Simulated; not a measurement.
## Ionisation potential and electron affinity of ZrSeS (1T monolayer (Janus))

How far do hybrids and GW move each band edge of ZrSeS (1T monolayer (Janus)) on an absolute scale?

Calculated with an electronic-structure code; density functionals and G0W0, plane waves, PAW, Coulomb interaction cut off across the vacuum.

**1. Starting point**

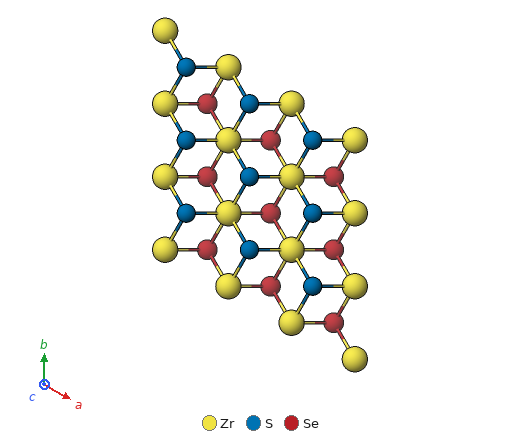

The cell as given, from above (zirconium yellow, sulfur blue, selenium red). 3×3×1 cells are drawn. Some periodic images of atoms are drawn too.

The cell holds 3 atoms: 1 Zr, 1 S and 1 Se. Its edges and angles: a = 3.748 Å, b = 3.748 Å, c = 29.200 Å, α = 90.0°, β = 90.0°, γ = 120.0°. Vacuum lies along c.

Coordinates:

```cif
data_structure
_symmetry_space_group_name_H-M 'P 1'
_symmetry_Int_Tables_number 1
_cell_length_a 3.7478
_cell_length_b 3.7478
_cell_length_c 29.2000
_cell_angle_alpha 90.000
_cell_angle_beta 90.000
_cell_angle_gamma 120.000
_cell_volume 355.19
loop_
_atom_site_label
_atom_site_type_symbol
_atom_site_fract_x
_atom_site_fract_y
_atom_site_fract_z
_atom_site_occupancy
Zr1 Zr 0.00000 0.00000 0.50427 1
S2 S 0.33333 0.66667 0.55168 1
Se3 Se 0.66667 0.33333 0.44832 1
```

The structure was relaxed with PBE. The runs that relaxed it are not among those shown. The Coulomb interaction is cut off across the vacuum.

**2. PBE, 6×6×1 mesh**

Levels along a band path, at the cheap level, show where the edges lie and whether the meshes to come will hold them.

This step: DFT, PBE, plane waves, PAW; PAW set soft_1.

File input.yaml:

```yaml
crystal:
  lattice:
    - [3.7477856942, 0.0, 0.0]
    - [-1.8738928471, 3.2456776191, 0.0]
    - [0.0, 0.0, 29.2]
  atoms:
    - { symbol: Zr, position: [0.0, 0.0, 0.504270718] }
    - { symbol: S, position: [0.3333333333, 0.6666666667, 0.551681759] }
    - { symbol: Se, position: [0.6666666667, 0.3333333333, 0.448318241] }
  periodic: [true, true, false]
kpoints:
  mp_grid: { grid: [6, 6, 1] }
  band_path:
    path:
      - [0, 0, 0]
      - [0.5, 0, 0]
      - [0.3333333333333, 0.3333333333333, 0]
      - [0, 0, 0]
    npoints: 10
hamiltonian:
  xc: pbe
  pseudopotentials: { kind: paw, paw: { folder: soft_1 } }
scf:
  occupations: { method: fermi_dirac, width: 0.02 }
  n_extra_bands: 5
output:
  eigenvalues: true
  write_density: true
  write_potential: true
  elf: true
  volumetric_format: npy
```

Command:

```bash
dft run input.yaml --threads 4 --pin off --max-ram 17510MiB --backend cpu --events-out ev --progress --plain --runs-dir out
```

Numbers of over 12 decimals in the logs are rounded to 6 here.

The log of the run:

```text
scf.n_extra_bands = 5 over 17 filled bands (N_el = 34.0): the run solves 22 bands
Engine: dft, aarch64-unknown-linux-gnu
Pseudopotentials: kind: paw
Pseudopotential: Zr, paw, valence charge 12, recommended cutoff 420 eV (normal), soft_1/Zr.paw
Pseudopotential: S, paw, valence charge 6, recommended cutoff 420 eV (normal), soft_1/S.paw
Pseudopotential: Se, paw, valence charge 16, recommended cutoff 420 eV (normal), soft_1/Se.paw
Functional definition: PBE
  parameter kappa = 0.804
  parameter beta = 0.066725
  exchange = pbe_x(kappa = kappa, mu = beta*pi^2/3)
  correlation = pbe_c(beta = beta)
Crystal: 3 atoms, lattice volume = 355.192 Å³
Basis set: ecut = 420 eV, 6973 PW (Γ)
Bands: 22, of which v1, the nominal top of the filled ones, is band 17 counted from 1 (16 counted from 0)
Symmetry: 6 space group operations
Space group: P3m1 (ITA 156), of the structure as read, at distance tolerance 7.1e-5 Å
k-points: 7 of 36 (time reversal used)
Non-local potential: Zr, projectors of the file, l = 0: 3, l = 1: 2, l = 2: 2, l = 3: 1
Non-local potential: S, projectors of the file, l = 0: 2, l = 1: 2, l = 2: 1
Non-local potential: Se, projectors of the file, l = 0: 2, l = 1: 2, l = 2: 3, l = 3: 1
PAW form: soft (Blöchl's): semilocal exchange-correlation on the pseudo side does not see the compensation charge
PAW one-centre angular grid: Zr, 590 points (default); XC on 64 Gauss nodes
PAW one-centre angular grid: S, 110 points (default); XC on 64 Gauss nodes
PAW one-centre angular grid: Se, 590 points (default); XC on 64 Gauss nodes
Initial density: superposition of atomic densities (neutral atoms: chi_scale 0, normalization atom)
Initial wavefunctions: pseudopotential atomic-orbital guess
Functional: x = pbe(κ = 0.804, μ = 0.219515), c = pbe(β = 0.066725)
SCF iter   1: F=—  HF=-10560.059880 eV  |F-HF|=—  |Δ(HF+E_count)|=         —  Δρ=2.04e-2  dr2=2.42e0  ethr=3.10e-3  ⟨swp⟩=14.9  Hψ=1254  notcnv=0
preconditioner: auto → none  [insulator: Δε(μ)=1.456 eV  Ē_g=8.638 eV  σ=0.020 eV  W_gap=1.00  n_scr=16 (ndim 8)  ℏωp=7.9 eV  f_vac=0.759  D(μ)=0.00/eV (n_scr^D=0)  ε∞_Penn≈1.8]
SCF iter   2: F=—  HF=-10559.558216 eV  |F-HF|=—  |Δ(HF+E_count)|=   5.02e-1  Δρ=1.19e-2  dr2=1.05e0  ethr=3.10e-3  ⟨swp⟩=4.3  Hψ=399  notcnv=0  defer=7
SCF iter   3: F=—  HF=-10559.439757 eV  |F-HF|=—  |Δ(HF+E_count)|=   1.18e-1  Δρ=6.58e-3  dr2=3.70e-1  ethr=3.08e-3  ⟨swp⟩=3.9  Hψ=309  notcnv=0  defer=7
SCF iter   4: F=—  HF=-10559.383731 eV  |F-HF|=—  |Δ(HF+E_count)|=   5.60e-2  Δρ=3.26e-3  dr2=3.96e-2  ethr=1.09e-3  ⟨swp⟩=2.7  Hψ=272  notcnv=0  defer=7
SCF iter   5: F=—  HF=-10559.395223 eV  |F-HF|=—  |Δ(HF+E_count)|=   1.15e-2  Δρ=1.96e-3  dr2=1.50e-1  ethr=1.16e-4  ⟨swp⟩=4.6  Hψ=321  notcnv=0  defer=7  recentre
SCF iter   6: F=—  HF=-10559.380217 eV  |F-HF|=—  |Δ(HF+E_count)|=   1.50e-2  Δρ=4.26e-4  dr2=1.71e-3  ethr=1.16e-4  ⟨swp⟩=4.4  Hψ=296  notcnv=0  defer=5
SCF iter   7: F=—  HF=-10559.380084 eV  |F-HF|=—  |Δ(HF+E_count)|=   1.33e-4  Δρ=1.73e-4  dr2=5.81e-5  ethr=5.02e-6  ⟨swp⟩=2.9  Hψ=306  notcnv=0  defer=5
SCF iter   8: F=—  HF=-10559.380081 eV  |F-HF|=—  |Δ(HF+E_count)|=   3.08e-6  Δρ=4.07e-5  dr2=8.98e-6  ethr=1.71e-7  ⟨swp⟩=3.1  Hψ=329  notcnv=0  defer=5
SCF iter   9: F=—  HF=-10559.380080 eV  |F-HF|=—  |Δ(HF+E_count)|=   7.37e-7  Δρ=1.72e-5  dr2=7.29e-7  ethr=2.64e-8  ⟨swp⟩=2.7  Hψ=297  notcnv=0  defer=5
SCF iter  10: F=—  HF=-10559.380080 eV  |F-HF|=—  |Δ(HF+E_count)|=   1.62e-7  Δρ=4.92e-6  dr2=1.23e-7  ethr=2.15e-9  ⟨swp⟩=2.9  Hψ=258  notcnv=0  defer=5
SCF iter  11: F=-10559.380080 eV  HF=-10559.380080 eV  |F-HF|=2.85e-9  |Δ(HF+E_count)|=   1.70e-8  Δρ=9.75e-7  dr2=4.17e-9  ethr=2.94e-10  ⟨swp⟩=12.1  Hψ=558  notcnv=0
SCF 1 converged in 11 iterations: F = -10559.380080 eV  dr2 = 4.17e-9
[...]
NSCF: frozen V_eff on 31 k-points
WARN: The output density's exchange-correlation potential varies sharply where the density is thin. Do not read a vacuum level from v_tot or v_xc, or from such a field of the output density. On a cell that repeats whose density bears no net charge and no dipole along the vacuum's axis use v_es (v_loc + v_h of the components); under efield.dipole_correction with no amplitude use v_es + v_field, which holds any externa [...]
SCF converged after 11 iterations
Free energy (F): -10559.380080 eV
Harris-Foulkes:  -10559.380080 eV  (|F-HF|=2.85e-9)
Internal energy: -10559.380080 eV  (E = F + TS)
E sigma→0 (E₀):  -10559.380080 eV
Fermi energy:    -5.507217 eV
--- Per-component energies (eV) ---
  E_band       = -1004.111914
  E_kinetic    = 531.020760
  E_local      = -53956.686375  (includes V_loc(G=0)·N_el)
  E_nonlocal   = -247.393803
  E_hartree    = 26658.243344
  E_xc         = -329.138315
  E_vxc        = -356.273068  (∫ρ·V_xc dr)
  E_paw        = -5701.804243  (= ΣΔE_a)
  E_vpaw       = -291.262016  (= ΣTr[D̂ρ^β])
  E_aug_tail   = -0.000397  (compensation charges beyond the density's cutoff)
  E_ewald      = 22486.378948
  E_smearing   = -0.000000  (= −TS)
  E_closure    = 0.000000  (closes the sum)
  Σ components = -10559.380080   (vs F -10559.380080, Δ=0.00e0)
--- Band table (eV; the first three rows and the last of 7) ---
  k-point 0: bands = [... 13 lower, -8.7207, -6.9662, -5.8785, -5.8785, -4.6225, -4.6225, -3.8056, -1.1455, ... 1 higher]
  k-point 1: bands = [... 13 lower, -8.6011, -7.3964, -6.5519, -6.4863, -4.6144, -3.8893, -3.4082, -1.9624, ... 1 higher]
  k-point 2: bands = [... 13 lower, -8.5029, -8.4834, -6.9307, -6.8858, -4.9730, -3.2602, -2.9948, -1.3138, ... 1 higher]
  k-point 6: bands = [... 13 lower, -9.1498, -8.0212, -7.8175, -7.7504, -3.9255, -3.3941, -3.1123, -1.3284, ... 1 higher]
```

It took 5.2 s on 4 threads of Arm Neoverse V1, shared host; peak memory 0.58 GiB.

The column dr2 measures how far the density is from self-consistency, as an energy; F and HF (Harris–Foulkes) agree once it is small.

This step gave:

- filled bands: 17
- gap: 0.7507 eV
- valence top at: Γ
- conduction bottom at: M
- least direct gap: 1.256 eV
- cell height: 29.20 Å
- thickness between outer atoms: 3.018 Å
- ionisation potential (top face): 5.852 eV
- electron affinity (top face): 5.101 eV

The gap is indirect, with the least direct gap 0.51 eV higher.

The planar mean of the electrostatic potential energy by height above the sheet's middle:

| height above the sheet's middle (Å) | planar mean of the electrostatic potential energy (eV) |
| --- | --- |
| -8 | 0.0267 |
| -7 | 0.0267 |
| -6 | 0.0266 |
| -5 | 0.0255 |
| -4 | 0.00333 |
| -3 | -0.455 |
| -2 | -6.19 |
| -1 | -9.26 |
| 0 | -17.7 |
| 1 | -12.7 |
| 2 | -7.34 |
| 3 | -0.381 |
| 4 | -0.0418 |
| 5 | -0.0274 |
| 6 | -0.0267 |
| 7 | -0.0267 |
| 8 | -0.0267 |

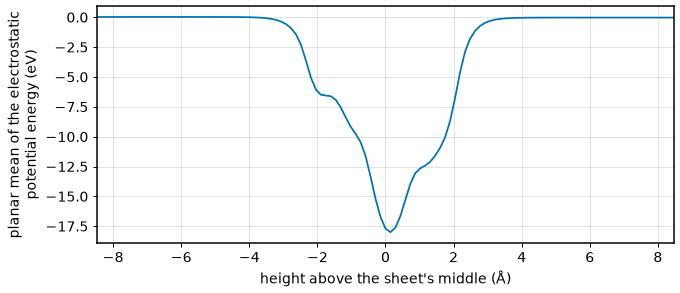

Planar mean of the electrostatic potential energy against height above the sheet's middle.

**3. r2SCAN, 9×9×1 mesh**

r2SCAN sits between gradient functionals and hybrids in what it does to gaps, at little more than semilocal cost.

This step: DFT, r2SCAN, plane waves, PAW; PAW set soft_1.

input.yaml, the sections that differ from step 2:

```yaml
kpoints:
  mp_grid: { grid: [9, 9, 1] }
  band_path:
    path: [[0.0, 0.0, 0.0], [0.5, 0.0, 0.0], [0.3333333333, 0.3333333333, 0.0]]
    npoints: 1
hamiltonian:
  xc: r2scan
  pseudopotentials: { kind: paw, paw: { folder: soft_1 } }
scf:
  occupations: { method: fixed }
  n_extra_bands: 5
# crystal, output: as in step 2
```

The log of the run:

```text
[...]
Crystal: 3 atoms, lattice volume = 355.192 Å³
Basis set: ecut = 500 eV, 8987 PW (Γ), exchange–correlation on 120×120×864 points (64 copies of the dense FFT grid, shifted against one another)
Bands: 22, of which v1, the nominal top of the filled ones, is band 17 counted from 1 (16 counted from 0)
Symmetry: 6 space group operations
[...]
k-points: 12 of 81 (time reversal used)
[...]
SCF iter   1: F=—  HF=-10584.528878 eV  |F-HF|=—  |Δ(HF+E_count)|=         —  Δρ=2.19e-2  dr2=2.85e0  dr2_τ=9.41e-2  ethr=3.10e-3  ⟨swp⟩=6.9  Hψ=1449  notcnv=0  defer=35
[...]
SCF iter  11: F=-10584.009967 eV  HF=-10584.009967 eV  |F-HF|=2.18e-11  |Δ(HF+E_count)|=   1.95e-9  Δρ=9.49e-7  dr2=3.37e-9  dr2_τ=5.42e-10  ethr=2.94e-10  ⟨swp⟩=17.8  Hψ=1524  notcnv=0
SCF 1 converged in 11 iterations: F = -10584.009967 eV  dr2 = 3.37e-9
[...]
NSCF: frozen V_eff on 3 k-points
[...]
SCF converged after 11 iterations
Free energy (F): -10584.009967 eV
[...]
Internal energy: -10584.009967 eV  (E = F + TS)
E sigma→0 (E₀):  -10584.009967 eV
Fermi energy:    -6.210432 eV
[...]
--- Band table (eV; the first three rows and the last of 12) ---
  k-point 0: bands = [... 13 lower, -9.1657, -7.3015, -6.2104, -6.2104, -4.6360, -4.6360, -3.7431, -1.1479, ... 1 higher]
  k-point 1: bands = [... 13 lower, -9.1073, -7.1724, -6.8992, -6.5480, -4.5545, -4.2270, -3.5475, -1.6737, ... 1 higher]
  k-point 2: bands = [... 13 lower, -8.9935, -8.3358, -7.0102, -6.8786, -4.7294, -3.6119, -3.2140, -1.8943, ... 1 higher]
  k-point 11: bands = [... 13 lower, -9.5135, -8.4195, -8.1896, -8.1134, -3.8898, -3.3731, -3.0710, -1.3245, ... 1 higher]
```

The job ended after 11 s (4 threads; peak memory 1.2 GiB; 42 s of CPU time).

Numbers from this step:

```yaml
gap: 1.070 eV
valence_top_at: Γ
conduction_bottom_at: M
least_direct_gap: 1.574 eV
cell_height: 29.2 Å
thickness_between_outer_atoms: 3.018 Å
ionisation_potential_top_face: 6.153 eV
electron_affinity_top_face: 5.083 eV
```

The gap stands +0.32 eV against PBE.

**4. HSE06, 6×6×1 mesh**

HSE06 mixes in a quarter of exact exchange at short range. Exchange couples all pairs of k points, which makes a full band path dear, so levels are read on the mesh and at chosen points.

This step: DFT, HSE06, plane waves, PAW; PAW set soft_1.

Edit input.yaml of step 3 so:

```diff
@@ -11,3 +11,3 @@
 kpoints:
-  mp_grid: { grid: [9, 9, 1] }
+  mp_grid: { grid: [6, 6, 1] }
   band_path:
@@ -16,3 +16,3 @@
 hamiltonian:
-  xc: r2scan
+  xc: hse06
   pseudopotentials: { kind: paw, paw: { folder: soft_1 } }
@@ -21,2 +21,3 @@
   n_extra_bands: 5
+  convergence: { dr2_threshold: 1.0e-10 }
 output:
```

The log of the run:

```text
[...]
davidson cushion auto → on  (no smearing: the cushion is to keep the highest requested band from converging to the state above it; pin scf.eigensolver.cushion to override)
Crystal: 3 atoms, lattice volume = 355.192 Å³
Basis set: ecut = 420 eV, 6973 PW (Γ)
Bands: 22, of which v1, the nominal top of the filled ones, is band 17 counted from 1 (16 counted from 0)
Symmetry: 6 space group operations
[...]
k-points: 7 of 36 (time reversal used)
[...]
k-point 0: bands = [... 13 lower, -9.6470, -7.6317, -6.4461, -6.4461, -4.3845, -4.3845, -3.4655, -0.8126, ... 1 higher]
  k-point 1: bands = [... 13 lower, -9.5240, -8.0764, -7.1944, -7.0682, -4.3987, -3.6041, -3.0532, -1.6888, ... 1 higher]
  k-point 2: bands = [... 13 lower, -9.4221, -9.3275, -7.6269, -7.5614, -4.7993, -2.8611, -2.5801, -0.9742, ... 1 higher]
  k-point 6: bands = [... 13 lower, -10.0703, -8.8597, -8.6020, -8.5822, -3.5899, -3.0406, -2.7071, -1.0044, ... 1 higher]
  the weakly bound empty levels are not read free of the cell's end (exact_exchange)
[key lines of the parts left out:]
Free energy (F): -10564.008618 eV
Fermi energy:    -6.446071 eV
```

The job ended after 87 s (4 threads; peak memory 5 GiB; 5.4 min of CPU time).

This step gave:

| Quantity | Value |
| --- | --- |
| gap | 1.468 eV |
| valence top at | Γ |
| conduction bottom at | M |
| least direct gap | 2.062 eV |
| ionisation potential (top face) | 6.392 eV |
| electron affinity (top face) | 4.924 eV |

The gap stands +0.72 eV against PBE.

**5. PBE0, 6×6×1 mesh**

PBE0 keeps its quarter of exact exchange at all distances, which suits crystals with ε∞ near 4 best.

This step: DFT, PBE0, plane waves, PAW; PAW set soft_1.

Edit input.yaml of step 4 so:

```diff
@@ -16,3 +16,3 @@
 hamiltonian:
-  xc: hse06
+  xc: pbe0
   pseudopotentials: { kind: paw, paw: { folder: soft_1 } }
@@ -21,8 +21,3 @@
   n_extra_bands: 5
-  convergence: { dr2_threshold: 1.0e-10 }
 output:
   eigenvalues: true
-  write_density: true
-  write_potential: true
-  elf: true
-  volumetric_format: npy
```

The log of the run:

```text
[...]
Crystal: 3 atoms, lattice volume = 355.192 Å³
Basis set: ecut = 420 eV, 6973 PW (Γ)
Bands: 22, of which v1, the nominal top of the filled ones, is band 17 counted from 1 (16 counted from 0)
Symmetry: 6 space group operations
[...]
k-points: 7 of 36 (time reversal used)
[...]
k-point 0: bands = [... 13 lower, -10.0544, -8.0081, -6.7728, -6.7728, -4.0523, -4.0523, -3.1089, -0.5252, ... 1 higher]
  k-point 1: bands = [... 13 lower, -9.9279, -8.4495, -7.5589, -7.4134, -4.0592, -3.2485, -2.6876, -1.3434, ... 1 higher]
  k-point 2: bands = [... 13 lower, -9.8253, -9.7315, -7.9985, -7.9216, -4.4619, -2.4940, -2.2111, -0.6170, ... 1 higher]
  k-point 6: bands = [... 13 lower, -10.4850, -9.2541, -8.9916, -8.9745, -3.2330, -2.6709, -2.3339, -0.6408, ... 1 higher]
  the weakly bound empty levels are not read free of the cell's end (exact_exchange)
[key lines of the parts left out:]
Free energy (F): -10563.848765 eV
Fermi energy:    -6.772795 eV
```

Elapsed: 87 s, on 4 threads; peak memory 5.1 GiB; 5.3 min of CPU time.

This step gave:

* gap: 2.130 eV
* valence top at: Γ
* conduction bottom at: M
* least direct gap: 2.720 eV
* ionisation potential (top face): 6.718 eV
* electron affinity (top face): 4.588 eV

The gap stands +1.38 eV against PBE.

[end of part 1 of 2]

[Paths, hosts, dates, memory and timing lines, banners, echoed tables and standing remarks are left out of the program output.]

[Logs are printed without paths, hosts, clocks, repeated set-up lines and the standing remarks that a program may print on its own settings, such as how far it seeks lower states.]

[Runs of the session that timed out or met a known fault of the program may be left out.]

[Cells called generated may have been cut or substituted from an entry of the Crystallography Open Database or the Materials Project.]

[Hosts, paths, dates, database ids (printed as entryN), source tags and the programs' standing remarks are cut or masked in the printed files.]
